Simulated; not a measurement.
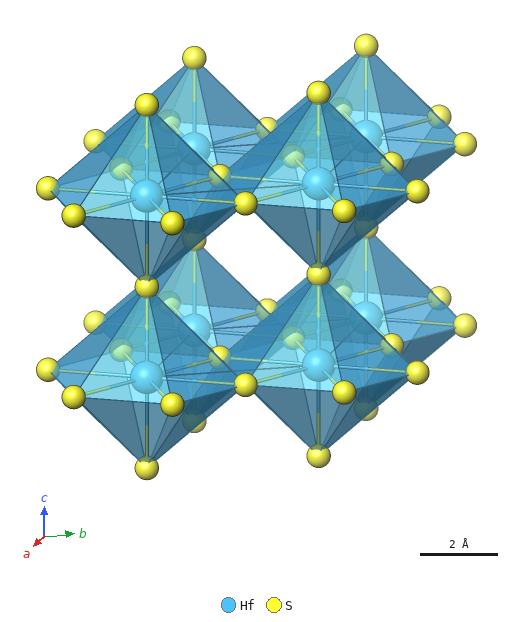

Fig. 1: The structure as given in the input (polyhedral view of the cell of the calculation, seen slightly off an axis; polyhedra are completed across the faces of the cell). An atom can appear more than once, as a periodic image.

# Single-point calculation of HfS3

- system: HfS3 (4 atoms in the cell)
- method: DFT, r2SCAN, dispersion d3bjatm, plane waves, PAW, no spin polarisation

The structure was made by swapping elements on the sites of another compound; it need not be a known phase.

**Input**
```yaml
crystal:
  lattice:
    - [4.6258351021, 0.0, 0.0]
    - [-2.312917551, 4.0060907122, 0.0]
    - [0.0, 0.0, 4.9203904195]
  atoms:
    - { symbol: Hf, position: [0.0, 0.0, 0.0] }
    - { symbol: S, position: [0.0, 0.0, 0.5] }
    - { symbol: S, position: [0.3333333333, 0.6666666667, 0.0] }
    - { symbol: S, position: [0.6666666667, 0.3333333333, 0.0] }
basis:
  ecutwfc: 500
kpoints:
  mp_grid: { grid: [12, 12, 10] }
hamiltonian:
  xc: r2scan
  dispersion: d3bjatm
scf:
  occupations: { method: tetrahedron }
output:
  forces: true
  eigenvalues: true
  stress: true
```

Command:
```bash
dft run input.yaml --threads 1 --pin off --max-ram 3072MiB --backend cpu --events-out ev --progress --plain --runs-dir out
```

**What the program printed**
```
Warning: output.forces, output.stress, relax.cell or npt_langevin: where a Kohn–Sham band that disperses or a degenerate level is filled in part under the method tetrahedron, the forces or the stress that this run publishes need not agree with its energy (scf.occupations.method in the input reference, under Limitations); prefer a smearing scheme for the forces or the stress
Engine: dft, aarch64-unknown-linux-gnu
Pseudopotentials: kind: paw
Pseudopotential: Hf, paw, valence charge 26, recommended cutoff 500 eV (meta_gga), Hf.paw
Pseudopotential: S, paw, valence charge 6, recommended cutoff 500 eV (meta_gga), S.paw
Functional definition: r2SCAN
  parameter k0 = 0.174
  parameter k1 = 0.065
  parameter a1 = 4.9479
  exchange = r2scan_x(k0 = k0, k1 = k1, a1 = a1)
  correlation = r2scan_c
Crystal: 4 atoms, lattice volume = 91.182 Å³
Basis set: ecut = 500 eV, 2291 PW (Γ), exchange–correlation on 144×144×144 points (64 copies of the dense FFT grid, shifted against one another)
Bands: 27, of which v1, the nominal top of the filled ones, is band 22 counted from 1 (21 counted from 0)
Symmetry: 24 space group operations
Space group: P6/mmm (ITA 191), of the structure as read, at distance tolerance 4.5e-5 Å
k-points: 114 of 1440
Non-local potential: Hf, projectors of the file, l = 0: 3, l = 1: 2, l = 2: 2, l = 3: 3
Non-local potential: S, projectors of the file, l = 0: 2, l = 1: 2, l = 2: 2
PAW form: soft (Blöchl's): semilocal exchange-correlation on the pseudo side does not see the compensation charge
PAW frozen core: Hf, regenerated for the run's functional (the file was generated under x = pbe(κ = 0.804, μ = 0.2195149727645171), c = pbe(β = 0.06672455060314922))
PAW frozen core: S, regenerated for the run's functional (the file was generated under x = pbe(κ = 0.804, μ = 0.2195149727645171), c = pbe(β = 0.06672455060314922))
PAW one-centre angular grid: Hf, 974 points (default); XC on 160 Gauss nodes
PAW one-centre angular grid: S, 302 points (default); XC on 160 Gauss nodes
Initial density: superposition of atomic densities (neutral atoms: chi_scale 0, normalization atom), corrected by the library's trained network
Initial wavefunctions: pseudopotential atomic-orbital guess
Functional: x = r2scan, c = r2scan; τ floored in thin density (d = 2e-4 eV/Å³)
SCF iter   1: F=—  HF=-18453.662135 eV  |F-HF|=—  |Δ(HF+E_count)|=         —  Δρ=6.44e-3  dr2=3.22e-2  dr2_τ=4.28e-2  ethr=1.77e-3  ⟨swp⟩=6.4  Hψ=13598  notcnv=0
preconditioner: auto → Kerker (q_TF=auto, 2.416 Å⁻¹)  [metal: no gap  n_scr=20 (ndim 8)  ℏωp=23.3 eV  f_vac=0.110]
SCF iter   2: F=—  HF=-18453.680203 eV  |F-HF|=—  |Δ(HF+E_count)|=   1.81e-2  Δρ=3.26e-3  dr2=1.11e-2  dr2_τ=1.22e-3  ethr=7.33e-5  ⟨swp⟩=2.8  Hψ=7173  notcnv=0  defer=45
SCF iter   3: F=—  HF=-18453.678762 eV  |F-HF|=—  |Δ(HF+E_count)|=   1.44e-3  Δρ=2.29e-3  dr2=5.26e-3  dr2_τ=1.36e-4  ethr=2.53e-5  ⟨swp⟩=2.0  Hψ=5410  notcnv=0  defer=45
SCF iter   4: F=—  HF=-18453.678984 eV  |F-HF|=—  |Δ(HF+E_count)|=   2.22e-4  Δρ=5.38e-4  dr2=6.47e-4  dr2_τ=5.46e-5  ethr=1.20e-5  ⟨swp⟩=2.6  Hψ=5244  notcnv=0  defer=45
SCF iter   5: F=—  HF=-18453.679073 eV  |F-HF|=—  |Δ(HF+E_count)|=   8.88e-5  Δρ=2.88e-4  dr2=1.70e-4  dr2_τ=2.38e-6  ethr=1.47e-6  ⟨swp⟩=3.1  Hψ=5712  notcnv=0  defer=45
SCF iter   6: F=—  HF=-18453.679091 eV  |F-HF|=—  |Δ(HF+E_count)|=   1.85e-5  Δρ=1.42e-4  dr2=6.17e-5  dr2_τ=3.53e-6  ethr=3.87e-7  ⟨swp⟩=2.0  Hψ=4758  notcnv=0  defer=45
SCF iter   7: F=—  HF=-18453.679130 eV  |F-HF|=—  |Δ(HF+E_count)|=   3.86e-5  Δρ=5.54e-5  dr2=3.35e-6  dr2_τ=1.58e-7  ethr=1.40e-7  ⟨swp⟩=2.0  Hψ=3737  notcnv=0  defer=45
SCF iter   8: F=—  HF=-18453.679135 eV  |F-HF|=—  |Δ(HF+E_count)|=   4.69e-6  Δρ=1.36e-5  dr2=1.68e-7  dr2_τ=1.16e-8  ethr=7.61e-9  ⟨swp⟩=2.0  Hψ=5521  notcnv=0  defer=45
SCF iter   9: F=-18453.679136 eV  HF=-18453.679136 eV  |F-HF|=1.07e-9  |Δ(HF+E_count)|=   8.97e-7  Δρ=2.82e-6  dr2=5.95e-9  dr2_τ=5.08e-10  ethr=2.27e-10  ⟨swp⟩=5.1  Hψ=11391  notcnv=0
SCF 1 converged in 9 iterations: F = -18453.679136 eV  dr2 = 5.95e-9
  greatest PAW one-centre occupation: 0.998 electrons in one spin orbital (limit 2), on the Hf atom at site 0 (counted from 0), in its partial waves of l = 3
```

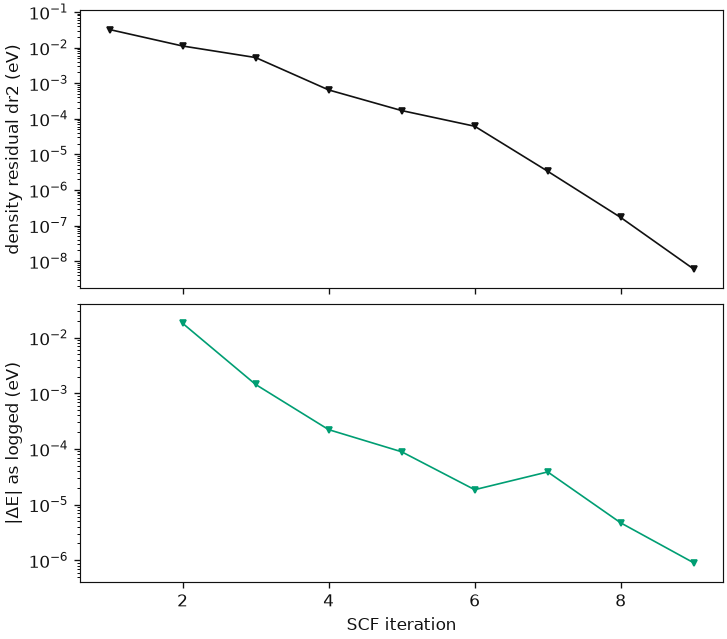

Fig. 2: Convergence of the self-consistent field: density residual dr2 and size of the energy change against the SCF iteration. The residual falls at every step.

```
SCF converged after 9 iterations
Stability not checked: this state was not tested for a lower state beside it, because cold or Methfessel-Paxton smearing, or corrected tetrahedra, fill the levels in a way that the test cannot read (fill_not_monotonic; see scf.lower_state_search)
Free energy (F): -18453.679136 eV
Harris-Foulkes:  -18453.679136 eV  (|F-HF|=1.07e-9)
Internal energy: -18453.679104 eV  (E = F + TS)
E sigma→0 (E₀):  -18453.679136 eV
Entropy (-TS):   -0.000032 eV (-0.008 meV/atom)
Fermi energy:    7.063723 eV
--- Per-component energies (eV) ---
  E_band       = -283.509844
  E_kinetic    = 738.283569
  E_local      = -8264.022766  (includes V_loc(G=0)·N_el)
  E_nonlocal   = -1163.100633
  E_hartree    = 3770.899531
  E_xc         = -555.915746
  E_vxc        = -573.366332  (∫ρ·V_xc dr)
  E_paw        = -8779.151551  (= ΣΔE_a)
  E_vpaw       = 1409.083568  (= ΣTr[D̂ρ^β])
  E_aug_tail   = 0.000002  (compensation charges beyond the density's cutoff)
  E_vtau       = 27.813164  (kinetic-family band-sum trace: ∫τ·v_τ [+ j·A + Jᵃ·Aᵃ] dr)
  E_ewald      = -4200.136808
  E_disp       = -0.526922  (pairwise vdW)
  E_core_change = -0.007778  (= ΣΔE_core)
  E_smearing   = -0.000032  (= −TS)
  E_closure    = -0.000000  (closes the sum)
  Σ components = -18453.679136   (vs F -18453.679136, Δ=0.00e0)
--- Forces (eV/Å), atoms counted from 1 ---
  atom   1  Hf     0.00000000     0.00000000     0.00000000
  atom   2  S     -0.00000000     0.00000000     0.00000000
  atom   3  S      0.00000000     0.00000000     0.00000000
  atom   4  S      0.00000000    -0.00000000     0.00000000
  max |Σ_I F_I| component: 1.85e-17 eV/Å
--- Stress (GPa, compression-positive) ---
       -0.897652      -0.000000       0.000000
       -0.000000      -0.897652       0.000000
        0.000000       0.000000      -0.996381
  P = ⅓ Tr σ = -0.9306 GPa (-9.306 kbar)
--- Band table (eV; the first three rows and the last of 114) ---
  k-point 0: bands = ["-56.3642", "-24.3824", "-24.3518", "-24.3518", "-7.6850", "-4.8917", "-4.8807", "-4.8075", "-4.7922", "-4.7922", "-4.7868", "-4.7868", "-4.7720", "-3.1588", "1.6501", "1.6501", "3.5464", "5.7195", "5.7195", "6.6274", "7.4722", "7.6718", "7.6718", "9.3617", "9.3617", "11.5038", "12.8796"]
  k-point 1: bands = ["-56.3642", "-24.3838", "-24.3517", "-24.3517", "-7.6758", "-4.9275", "-4.8806", "-4.7920", "-4.7920", "-4.7868", "-4.7868", "-4.7720", "-4.7331", "-3.1577", "1.6523", "1.6523", "3.4991", "5.7152", "5.7152", "6.2740", "7.4556", "7.4897", "7.4897", "9.6520", "9.6520", "11.8628", "13.0096"]
  k-point 2: bands = ["-56.3642", "-24.3874", "-24.3517", "-24.3517", "-7.6522", "-4.9626", "-4.8804", "-4.7916", "-4.7916", "-4.7868", "-4.7868", "-4.7720", "-4.5922", "-3.1547", "1.6581", "1.6581", "3.3673", "5.5354", "5.7024", "5.7024", "7.1585", "7.1585", "7.4126", "10.2911", "10.2911", "12.4633", "13.4330"]
  k-point 113: bands = ["-56.3639", "-24.3953", "-24.3693", "-24.3693", "-5.7556", "-5.7556", "-4.9766", "-4.7893", "-4.7868", "-4.7868", "-4.7798", "-4.7602", "-4.7602", "-4.1277", "0.6599", "3.1512", "3.8356", "3.8356", "5.0523", "5.0523", "7.2393", "7.2393", "9.1912", "11.1836", "11.1836", "11.8290", "12.0424"]
```

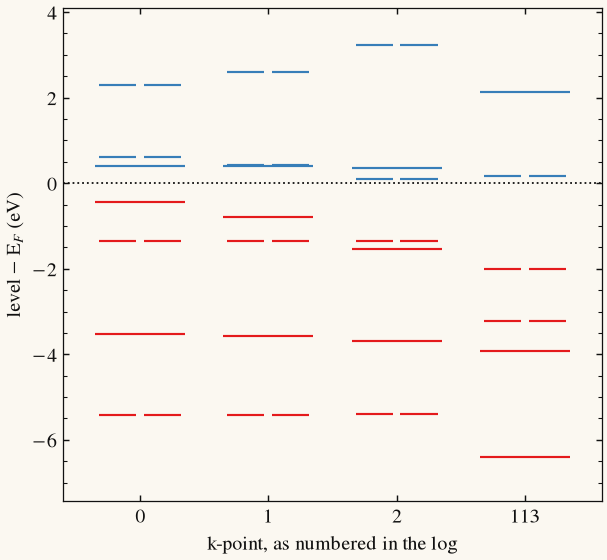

Fig. 3: Kohn–Sham levels near the Fermi level (dotted) at the few k-points that the log prints; levels within 0.02 eV of each other stand side by side. The system is metallic on the full mesh.

**Results in brief**

| quantity | value |
| --- | --- |
| outcome | converged |
| space group (tolerance 0.01 Å) | P6/mmm (191) |
| electrons treated | 44 |
| free energy | −18453.6791 eV |
| Fermi energy | 7.064 eV |
| gap on the k-point mesh | none (metallic) |
| pressure | −0.93 GPa |
| largest force (length of the vector) | under 0.001 eV/Å |
| hardware | 1 thread of Arm Neoverse V2, 24 GiB of memory available, shared host |
| wall time | 34 s |
| peak memory | 0.73 GiB |

**Remarks**

Settings chosen away from the usual ones: hamiltonian.dispersion set to d3bjatm; scf.occupations.width removed; scf.occupations.method set to tetrahedron (from gaussian). Warnings of the run: forces and stress from tetrahedron occupations may miss the slope of the energy. Spin–orbit coupling is left out, which matters for Hf.
